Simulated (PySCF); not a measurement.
# C5H10SSi: what the fields show

The calculation's input:

```
{"job": {"kind": "nmr", "xc": "PBE0", "basis": "pcSseg-1"}, "charge": 0, "multiplicity": 1}
C     -2.188091    -2.210754     0.014315
C     -2.039703    -0.897405    -0.066022
Si    -0.391788    -0.035696     0.053805
S      1.194284    -1.456038     0.380986
C      2.663222    -0.419888     0.102664
C     -0.249911     1.735587     0.690618
C     -0.052082     1.594374    -0.833879
H     -3.153215    -2.687532    -0.053619
H     -1.341186    -2.862968     0.153173
H     -2.906052    -0.265867    -0.203801
H      3.523633    -1.040312     0.330350
H      2.640875     0.439441     0.764336
H      2.695872    -0.106488    -0.935721
H      0.615875     2.067843     1.246943
H     -1.135612     2.273478     0.995642
H     -0.817720     2.045934    -1.447486
H      0.934599     1.838320    -1.202212
```

Launched as:

```sh
OMP_NUM_THREADS=1 python probes_run.py task.json out
```

Geometry: GFN2-xTB.

Method: PBE0/pcSseg-1, SCF density, gas phase, non-relativistic (PySCF).

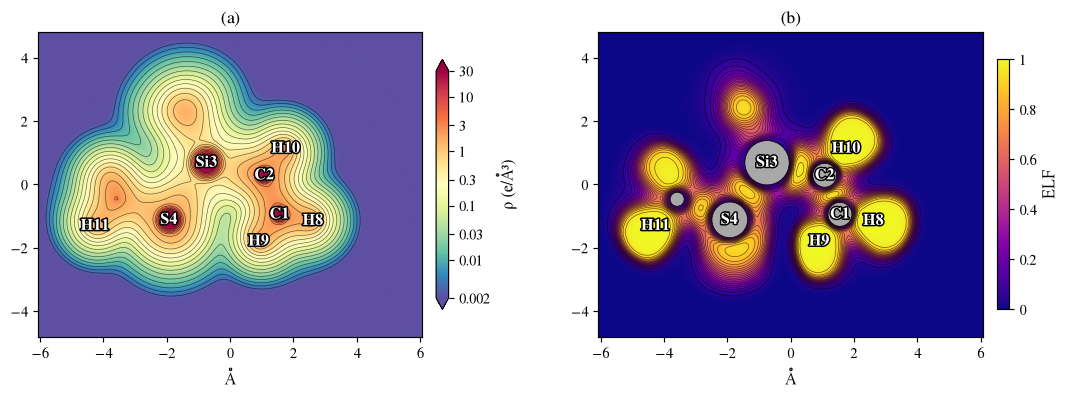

Figure 1. (a) total electron density; (b) ELF on the plane of atoms C2, C1 and H9. Grey discs cover the atomic cores in the ELF map.

> Interpret the plot.

- The plane passes through C, Si, S and H nuclei.
- C–C (1.32 Å): the density is about 2.3 e/Å³ at the midpoint; the ELF peaks at about 0.95 between the atoms: a short, multiple covalent bond.
- C–Si (1.86 Å): ρ is about 0.96 e/Å³ halfway; the ELF peaks at about 0.95 between the atoms: a shared electron pair.
- Si–S (2.15 Å): the density is about 0.83 e/Å³ at the midpoint; the ELF peaks at about 0.95 between the atoms, as expected for a covalent bond.
- C–H (1.08 Å): ρ at the midpoint is about 2 e/Å³; the ELF climbs to about 1 towards the hydrogen, as it does in any bond to H: an ordinary covalent bond to hydrogen.
- The ELF also peaks beside S4, away from the bonds: lone-pair regions.

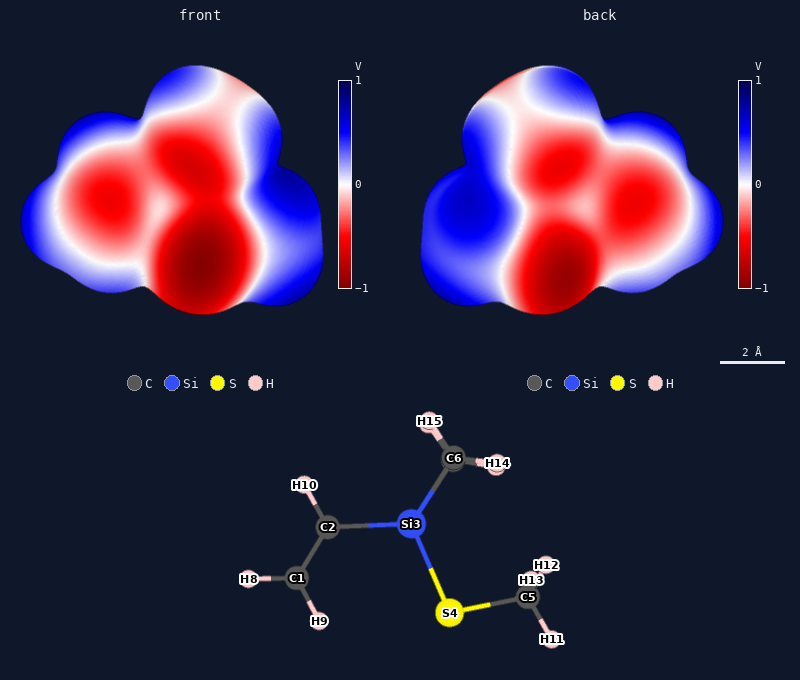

Figure 2. The molecular electrostatic potential painted on the density surface at 0.001 e/bohr³, seen from the front and from behind; the colour scale runs from red (negative) to blue (positive). The bare structure is drawn below in the same view.

> Which sites attract a positive test charge, and which a negative one?

A positive charge is drawn to the negative regions and a negative charge to the positive ones. The most negative region (about −0.9 V, or −21 kcal/mol for a unit charge) lies over S4, the most positive (about +0.7 V, or +16 kcal/mol for a unit charge) over the C, H and Si atoms.

Time and hardware: the PBE0/pcSseg-1 NMR shielding run behind this (17 atoms in its input) took 93 s on one thread of Intel Xeon at 2.5 GHz, with a peak memory of 0.88 GiB. The host was shared, so the time is rough.
